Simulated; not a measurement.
**CH5BN2O: density, localisation and related maps**

```xyz
10

N    -0.2332    1.5069    0.5056
C     0.3103    0.6147    1.2537
O     0.4662   -0.6799    0.9299
B     0.1611   -1.5042   -0.1984
N    -0.6087   -0.4471   -1.3059
H    -0.2344    2.4230    0.9766
H     0.7188    0.8182    2.2704
H    -1.5361   -0.8626   -1.4849
H    -0.6778    0.5557   -0.9732
H    -0.0837   -0.5373   -2.1888
```

The calculation used RKS PBE/def2-SVP.

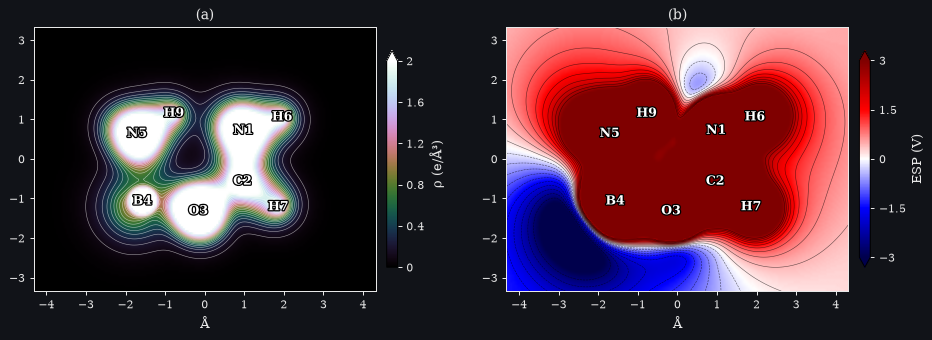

Figure 1. (a) electron density; (b) molecular electrostatic potential on the plane of atoms O3, C2 and H7.

Question: Interpret the plot.

Answer: The plane passes through N, C, O, B and H nuclei.
C–N (1.28 Å): the density is about 2.7 e/Å³ at the midpoint.
C–O (1.34 Å): the density is about 2.4 e/Å³ at the midpoint.
B–O (1.43 Å): ρ is about 1.7 e/Å³ halfway.
B–N (1.71 Å): ρ at the midpoint is about 1 e/Å³.
N–H (1.03 Å): the density is about 2.7 e/Å³ at the midpoint.
In this plane, outside the dense part of the molecule, the potential is most negative (−4.1 V) near O3.

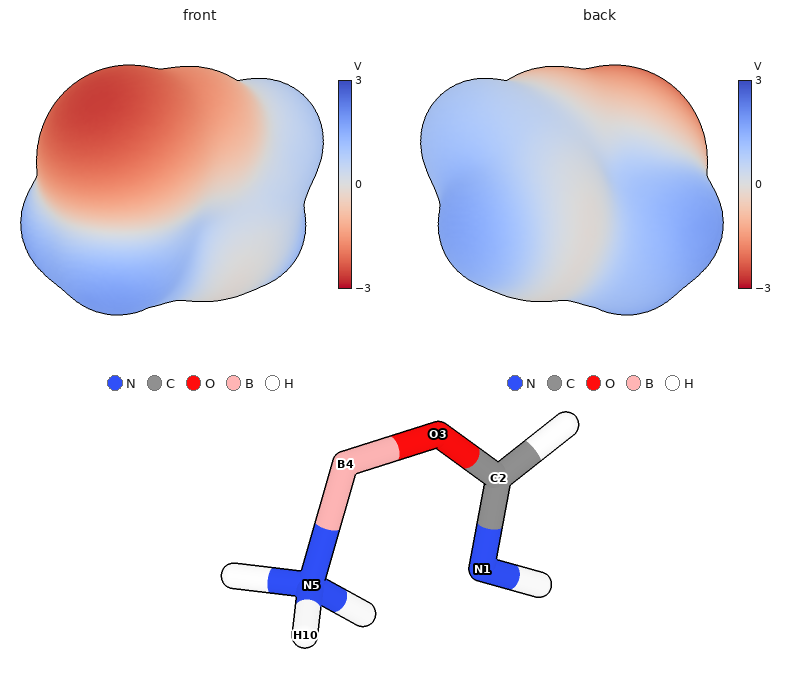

Figure 2. The electrostatic potential painted on the density surface at 0.001 e/bohr³, seen from the front and from behind; the colour scale runs from red (negative) to blue (positive). The bare structure is drawn below in the same view.

Question: Where is the surface potential most negative and most positive?

Answer: The most negative region (about −2.6 V, or −60 kcal/mol for a unit charge) lies over O3, the most positive (about +1.7 V, or +39 kcal/mol for a unit charge) over H8 and H10. O3 is a likely acceptor of a hydrogen bond.

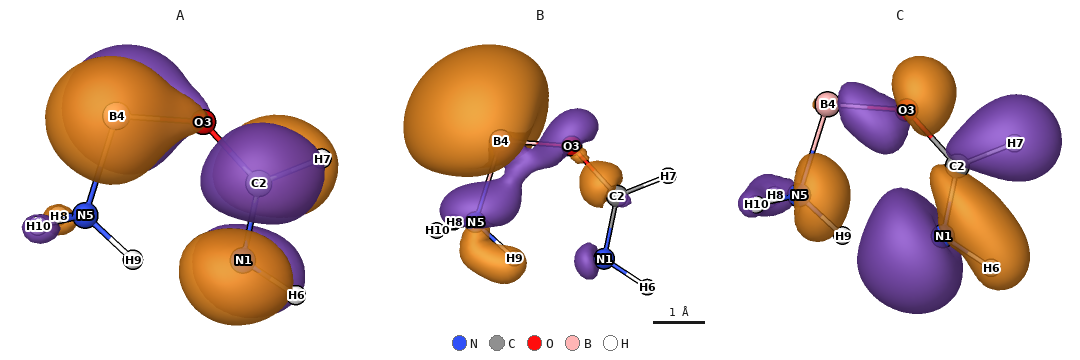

Figure 3. Three frontier orbitals at ±0.1 Å⁻³ᐟ² (orange and purple are the two phases), in no order.

Question: Order the three orbitals by energy and name them.

Answer: C is the HOMO−1 (−7.14 eV). By Hirshfeld shares it lies mainly on N1 (about 50 %), C2 (about 10 %), O3 (about 10 %), H7 (about 10 %) and N5 (about 5 %). B is the HOMO (−2.96 eV). By Hirshfeld shares it lies mainly on B4 (about 80 %) and N5 (about 10 %). A is the LUMO (−1.82 eV). It lies mainly on C2 (about 30 %), B4 (about 30 %), N1 (about 25 %) and O3 (about 5 %).

Question: What is the HOMO–LUMO gap?

Answer: 1.14 eV between the orbital energies.

Run time: the PBE/def2-SVP relaxation behind this (10 atoms in its input) took 67 s of wall time on 2 threads of Arm Neoverse N1, with a peak memory of 0.15 GiB. Command: `dft run input.yaml --threads 2 --pin off --max-ram 3072MiB --backend cpu --events-out ev --progress --plain --runs-dir out`. The host was shared, and the program was a development build.
